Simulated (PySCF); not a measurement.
C$_{7}$H$_{13}$Cl$_{3}$: NMR shielding calculation

The run: NMR shielding calculation of C$_{7}$H$_{13}$Cl$_{3}$. Method and program: GIAO PBE0/pcSseg-1 NMR shielding, non-relativistic, gas phase (PySCF 2.14.0).

The geometry comes from this level: GFN2-xTB. Figures and captions count atoms from 1; the log counts them from 0 in places.

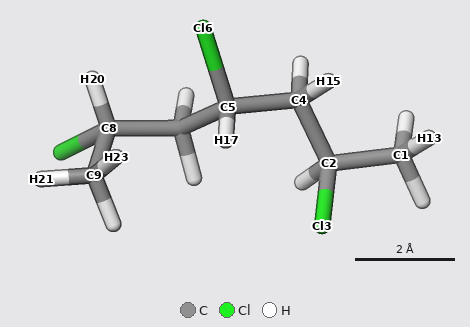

The structure as given in the input (stick view, seen at a tilt; atoms are numbered from 1 in the order of the input). Bond lengths as drawn: C–C 1.52 to 1.53 Å, C–Cl 1.80 Å and C–H 1.09 Å.

## Input file
```
{"job": {"xc": "PBE0", "basis": "pcSseg-1", "kind": "nmr", "pop": false}, "charge": 0, "multiplicity": 1}
C     -3.408786     0.003046    -0.750749
C     -1.932761     0.287001    -0.534646
Cl    -1.743040     2.002802    -0.030280
C     -1.332111    -0.628448     0.527978
C      0.119570    -0.313228     0.883674
Cl     0.595865    -1.429769     2.207945
C      1.074896    -0.477459    -0.292661
C      2.546470    -0.306198     0.077607
C      2.884641     1.067728     0.624933
Cl     3.503925    -0.585523    -1.419182
H     -3.536909    -1.020903    -1.095010
H     -3.821078     0.675837    -1.498422
H     -3.962879     0.132912     0.175795
H     -1.389909     0.198363    -1.478021
H     -1.932796    -0.554450     1.437147
H     -1.396431    -1.656659     0.163939
H      0.191254     0.691939     1.302661
H      0.822699     0.274102    -1.043547
H      0.936233    -1.466890    -0.734127
H      2.861140    -1.085929     0.774791
H      3.961970     1.179824     0.718195
H      2.509515     1.847433    -0.034131
H      2.443772     1.191455     1.611171
```

The first line tells a small driver script what to run in PySCF; the rest is the geometry in Å.

Run on 1 CPU thread, shared host.

Command:
```bash
OMP_NUM_THREADS=1 python <driver script> task.json out
```

## What the program printed
```
coarse grid: 20536 points
cycle   1  E = -1654.1981141990  dE =  9.503e-01  |g| = 4.623e-01  |ddm| = 4.194e+00
cycle   2  E = -1654.1957961927  dE =  2.318e-03  |g| = 5.074e-01  |ddm| = 9.842e-01
cycle   3  E = -1654.2547593463  dE = -5.896e-02  |g| = 6.972e-02  |ddm| = 5.117e-01
cycle   4  E = -1654.2556987829  dE = -9.394e-04  |g| = 3.446e-02  |ddm| = 1.001e-01
cycle   5  E = -1654.2559957355  dE = -2.970e-04  |g| = 6.047e-03  |ddm| = 4.374e-02
cycle   6  E = -1654.2560047534  dE = -9.018e-06  |g| = 1.558e-03  |ddm| = 9.241e-03
final grid: 183536 points
cycle   7  E = -1654.3150459156  dE = -8.221e-05  |g| = 1.057e-02  |ddm| = 4.442e-02
cycle   8  E = -1654.3150332553  dE =  1.266e-05  |g| = 1.232e-02  |ddm| = 2.043e-02
cycle   9  E = -1654.3150717956  dE = -3.854e-05  |g| = 1.870e-03  |ddm| = 1.327e-02
cycle  10  E = -1654.3150725382  dE = -7.426e-07  |g| = 3.688e-04  |ddm| = 2.580e-03
cycle  11  E = -1654.3150725694  dE = -3.122e-08  |g| = 7.793e-05  |ddm| = 3.333e-04
cycle  12  E = -1654.3150725707  dE = -1.316e-09  |g| = 2.339e-05  |ddm| = 1.004e-04
cycle  13  E = -1654.3150725709  dE = -1.241e-10  |g| = 7.169e-06  |ddm| = 2.823e-05
```

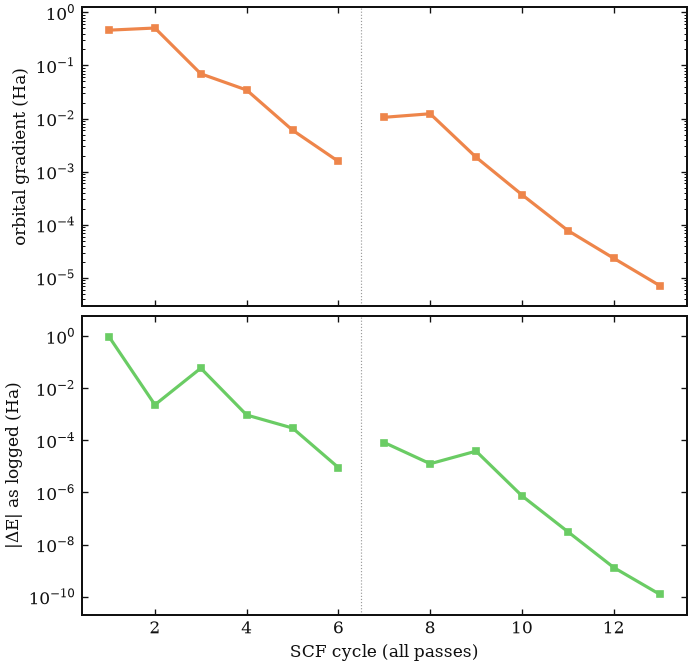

Convergence of the self-consistent field: orbital gradient and size of the energy change against the SCF cycle. The dotted line marks the change from a coarse to the final integration grid. The first 6 cycles use a coarse grid, the final grid takes over at cycle 7, and the field converges after 13 cycles in all.

```
converged SCF energy = -1654.3150725709

GIAO shielding tensors (ppm)
atom      isotropic    diamagn.    paramagn.     s11        s22        s33       span
  0 C      158.498     244.682     -86.185    138.113    150.303    187.078     48.965
  1 C      126.783     246.546    -119.762     95.321    123.768    161.261     65.941
  2 Cl     797.947    1148.673    -350.726    665.659    674.260   1053.923    388.264
  3 C      133.253     248.595    -115.342    108.071    128.818    162.870     54.799
  4 C      124.960     247.050    -122.090     92.711    122.986    159.182     66.471
  5 Cl     810.029    1148.285    -338.256    655.638    712.159   1062.290    406.653
  6 C      137.175     249.019    -111.844    116.604    134.411    160.509     43.905
  7 C      126.488     243.889    -117.401     95.071    120.786    163.607     68.537
  8 C      162.151     247.157     -85.006    149.526    152.648    184.277     34.751
  9 Cl     762.425    1145.803    -383.378    526.543    695.488   1065.244    538.702
 10 H       30.404      27.795       2.609     25.294     28.031     37.887     12.592
 11 H       29.883      27.509       2.374     25.131     27.516     37.003     11.871
 12 H       30.272      28.440       1.832     26.726     28.353     35.737      9.011
 13 H       27.858      31.868      -4.010     24.535     27.603     31.436      6.901
 14 H       29.607      32.309      -2.703     24.282     31.087     33.450      9.168
 15 H       29.923      32.557      -2.634     25.180     31.450     33.139      7.959
 16 H       27.546      31.921      -4.374     24.190     26.147     32.302      8.111
 17 H       29.806      31.997      -2.191     24.035     31.810     33.573      9.538
 18 H       29.919      31.849      -1.930     24.954     32.173     32.630      7.676
 19 H       27.273      29.991      -2.718     21.731     27.757     32.332     10.601
 20 H       30.015      27.632       2.383     25.095     27.854     37.095     12.000
 21 H       30.547      29.274       1.273     27.024     29.333     35.285      8.261
 22 H       30.099      29.712       0.386     24.606     30.135     35.555     10.949
```

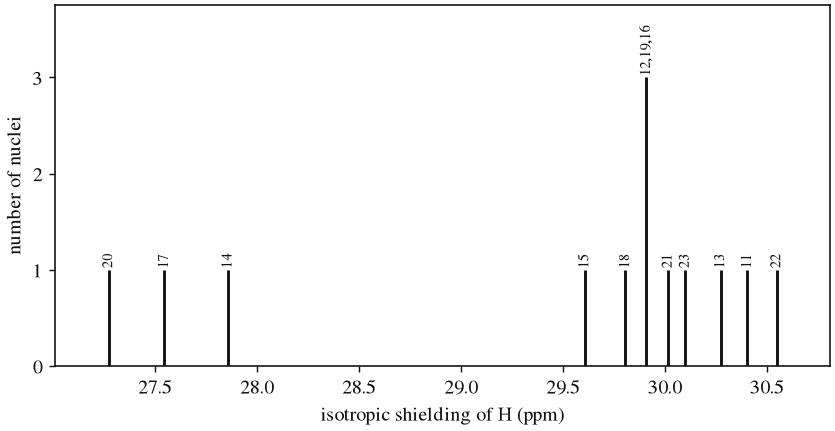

Isotropic shieldings of the hydrogen nuclei in this fixed geometry, labelled by atom number; shielding grows to the right, so chemical shift grows to the left. The least shielded is H20 (27.3 ppm), the most shielded H22 (30.5 ppm).

## Summary

```csv
quantity,value
outcome,converged
total energy,−1654.315073 hartree
HOMO,−8.26 eV
LUMO,0.63 eV
dipole moment,2.27 D
"isotropic shielding, C",125.0 to 162.2 ppm
"isotropic shielding, Cl",762.4 to 810.0 ppm
"isotropic shielding, H",27.3 to 30.5 ppm
wall time,2.3 min
peak memory,1.5 GiB
```

Hardware used: one thread of Intel Xeon Platinum 8259CL. The machine was shared with other jobs.
